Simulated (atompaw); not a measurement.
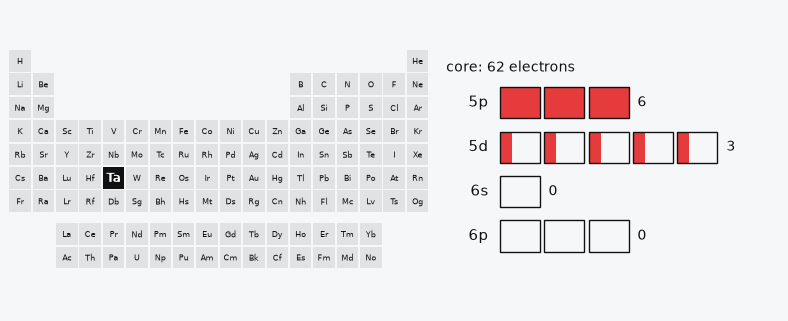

Fig. 1: Left, the place of tantalum in the periodic table; right, the valence shells of the reference configuration: a box for each of the 2l + 1 orbitals, shaded by the share of the shell that is filled, with the electron count at the right.

**Ta: pseudopotential generation**

System: tantalum (Ta, Z = 73), core [Kr] 4d10 4f14 5s2, reference valence 5p6 5d3 6s0 6p0 (an ion of charge +2), valence charge 11.
Method: PAW (atompaw) potential, PBEsol, scalar-relativistic, made with atompaw 4.2.0.5.

### Input file
```
Ta 73
GGA-PBESOL scalarrelativistic loggrid 2001 logderivrange -6 5 276
6 6 5 4 0 0
6 0 0
6 1 0
5 2 3
0 0 0
c
c
c
c
c
v
c
c
c
v
v
c
c
v
c
2
2.55 2.35 2.15 1.30
y
-0.05
n
n
y
-0.2
n
custom rrkj gramschmidtortho sinc
3 0 ultrasoft
2.55
2.45
1.45
2.55
1.80
1.80
```

The lines that ask for output files, and the closing END, are left off the end of the input.

Hardware: 1 CPU thread, shared host.

Command:
```bash
atompaw < Ta.input > Ta.log
```

### Log
```
 Completed calculations for Ta (AE)

 Exchange-correlation type: GGA, Perdew-Burke-Ernzerhof modified (PBEsol)

 Radial integration grid is logarithmic
 r0 =   9.3554737E-05 h =   6.8294958E-03   n =      2001 rmax =   8.0000000E+01

 Scalar relativistic calculation

 AEatom converged in  34 iterations
   nz     =  73.00
   delta  =       2.568042594728E-15

 All Electron Orbital energies:
  n  l      occupancy      energy
  1  0      2.0000000E+00 -4.9510606E+03
  2  0      2.0000000E+00 -8.5160978E+02
  3  0      2.0000000E+00 -1.9595496E+02
  4  0      2.0000000E+00 -4.0840102E+01
  5  0      2.0000000E+00 -6.5110316E+00
  6  0      0.0000000E+00 -1.3503023E+00
  2  1      6.0000000E+00 -7.4647915E+02
  3  1      6.0000000E+00 -1.6469244E+02
  4  1      6.0000000E+00 -3.0584802E+01
  5  1      6.0000000E+00 -4.0407086E+00
  6  1      0.0000000E+00 -9.1156514E-01
  3  2      1.0000000E+01 -1.2821297E+02
  4  2      1.0000000E+01 -1.7463765E+01
  5  2      3.0000000E+00 -1.3468593E+00
  4  3      1.4000000E+01 -2.9618013E+00

 Total energy
   Total                    :   -31198.09260420904320

 ---
 Completed calculations for Ta (SC)

 Exchange-correlation type: GGA, Perdew-Burke-Ernzerhof modified (PBEsol)

 Radial integration grid is logarithmic
 r0 =   9.3554737E-05 h =   6.8294958E-03   n =      2001 rmax =   8.0000000E+01

 Scalar relativistic calculation

 SCatom converged in   2 iterations
   nz     =  73.00
   delta  =       2.176428602203E-17

 Valence Electron Orbital energies:
  n  l      occupancy      energy
   6  0      0.0000000E+00 -1.3503023E+00
   5  1      6.0000000E+00 -4.0407086E+00
   6  1      0.0000000E+00 -9.1156514E-01
   5  2      3.0000000E+00 -1.3468593E+00

 Total energy
   Total                    :   -31198.09260420850478
   Valence                  :     -679.75223264350325

 PAW parameters:
       lmax =            2
         rc =    2.5597903387434213
        irc =         1497
   rc_shape =    2.3583642982860913
    rc_vloc =    2.1579984657412172
    rc_core =    1.3018286816241198
   Vloc: Non norm-conserving form with l= 3;e=   0.0000E+00
   Projector type: RRKJ pseudization + Gram-Schmidt ortho.
   Sinc^2 compensation charge shape zeroed at   2.3584E+00

 Number of basis functions     6
 No.   n  nodes  l      Energy         Cp coeff         Occ
  1    6    5    0   -0.1350302E+01  0.1000000E+01  0.0000000E+00
  2  999    6    0   -0.5000000E-01  0.1280737E-01  0.0000000E+00
  3    5    3    1   -0.4040709E+01  0.1000000E+01  0.6000000E+01
  4    6    4    1   -0.9115651E+00  0.9761653E+00  0.0000000E+00
  5    5    2    2   -0.1346859E+01  0.1000000E+01  0.3000000E+01
  6  999    3    2   -0.2000000E+00  0.5726617E-03  0.0000000E+00

 Eigenvalues of overlap operator (in the basis of projectors):
    1        1.59747276E-01
    2        4.28141300E-01
    3        5.50567108E-01
    4        3.74802001E+00
    5        8.36766020E+00
    6        1.51984222E+02

 Orbital leakage outside PAW augmentation regions
   orb  is_core?  %out_of_sphere
   1 0    T           0.00
   2 0    T           0.00
   3 0    T           0.00
   4 0    T           0.00
   5 0    T           0.19
   6 0    F          61.12
   2 1    T           0.00
   3 1    T          -0.00
   4 1    T           0.00
   5 1    F           1.30
   6 1    F          83.20
   3 2    T           0.00
   4 2    T           0.00
   5 2    F          20.83
   4 3    T           0.08

 Summary of PAW energies
   Total valence energy     :   -679.75582566976561
   Smooth energy            :     10.81509282083370
   One center               :   -690.57091849059930
   Smooth kinetic           :     38.96482922526363
   Vloc energy              :     -6.34585324326204
   Smooth exch-corr         :    -26.02071821337445
   One-center xc            :   -594.11503264901717
```

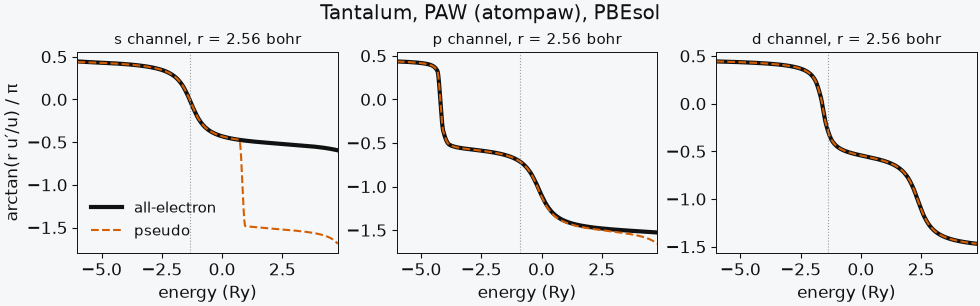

Fig. 2: Unwrapped phase arctan(r u′/u) in units of π against energy, all-electron (solid) and pseudo (dashed); the pseudo phase is matched to the all-electron one at the reference energy. Here u = r R(r). A near-vertical step is a level narrower than the spacing of the points behind the curves. The dotted line marks the reference energy of the channel.

- Range over which the phases agree within 0.05 rad: s: up to about 0.9 Ry; p: up to about 1.8 Ry; d: over the whole range drawn.
- Ghost states: Going away from the reference energies, the phases part by more than π/2 in: s at about 0.8 Ry (above its reference energy, pseudo phase lower). Such a step is either a state that only one of the two atoms has or an ordinary level shifted in energy. The separate test gives: no ghost state below the valence levels in the s, p, d, f channels.

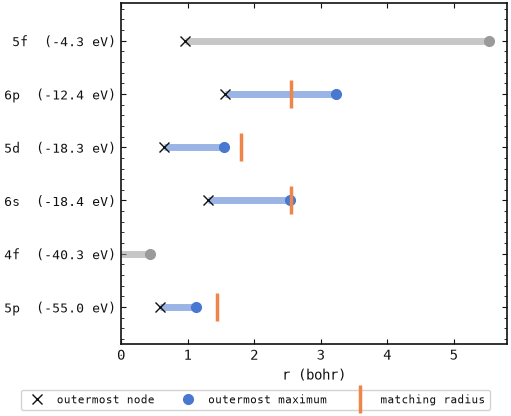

Fig. 3: Outer shells of the all-electron reference atom: each bar runs from the outermost node (or the nucleus) to the outermost maximum of u(r); the tick is the radius chosen for the pseudo-wave. Shells without a tick have no pseudo-wave of their own. Levels, nodes and maxima are from ld1.x, scalar-relativistic.

- Radii against the shells: 5p: 1.45 bohr, outside the maximum; 6s: 2.55 bohr, outside the maximum; 5d: 1.80 bohr, outside the maximum; 6p: 2.55 bohr, between node and maximum.

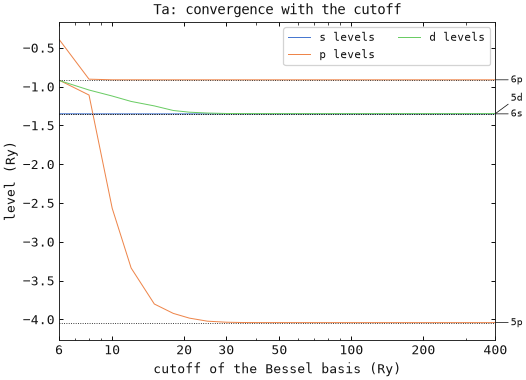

Fig. 4: The pseudo-atom Hamiltonian at the reference potential is diagonalised in spherical Bessel functions (20 bohr box) up to the cutoff. Curves: the lowest levels of each channel that holds a bound state. Dotted lines: the all-electron valence levels.

- Ghost states: no ghost state below the valence levels in the s, p, d, f channels. The curves of the valence states settle on the dotted lines.
- All-electron valence levels: 6s: -1.35 Ry; 5p: -4.0 Ry; 6p: -0.91 Ry; 5d: -1.35 Ry.

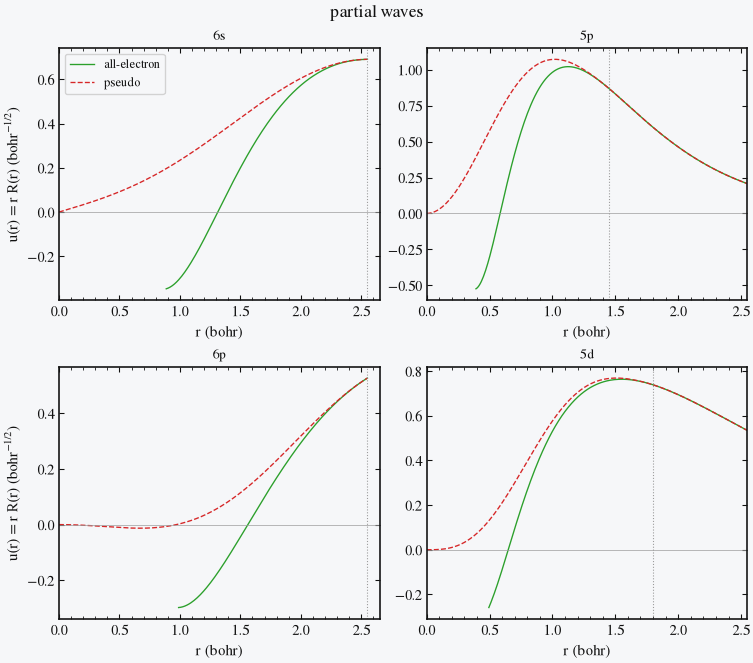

Fig. 5: Pseudo-waves (dashed) against the all-electron radial functions (solid). Dotted lines mark the matching radii. The innermost oscillations of some all-electron curves aren't drawn. Pseudo-waves: 6s has no node; 5p has no node; 6p has a node at about 1.0 bohr; 5d has no node. A node in 6p is allowed, since a lower shell of the same l is also in the valence.

### Summary

- outcome: generated, with a spurious state above the valence levels
- cutoffs needed: 35 Ry and 70 Ry (the cutoffs, on a coarse ladder, from which the occupation-weighted sum of valence levels, in a spherical-Bessel basis at the reference potential, stays within 10 and 1 mRy of its value at 400 Ry); ghost states and empty shells don't enter this sum
- ghost test: no ghost state below the valence levels in the s, p, d, f channels (spherical-Bessel basis up to 400 Ry, 20 bohr box)
- lowest eigenvalue of the overlap operator S in a Bessel basis (separate test): 0.48 (p channel)
- overlap eigenvalues printed by atompaw (projector basis): 0.16, 0.428, 0.551, 3.75, 8.37, 152
- share of each valence orbital outside the PAW sphere: 6s 61 %, 5p 1 %, 6p 83 %, 5d 21 %
- clearest signs, in the scattering phases, of states that the all-electron atom lacks: s near 0.9 Ry
- range over which the phases arctan(r u′/u) at the test radius agree within 0.05 rad (a looser test near the poles than one of phase shifts): s: up to about 0.9 Ry; p: up to about 1.8 Ry; d: over the whole range computed
- valence energy, all-electron and PAW: −679.7522 and −679.7558 Ry
- wall time: 6.6 s

### Notes

The Bessel test looks below the valence levels only. The scattering phases show an s state near 0.9 Ry, 2.3 Ry above the channel's reference energy, that the all-electron atom lacks; it spoils states at that energy.
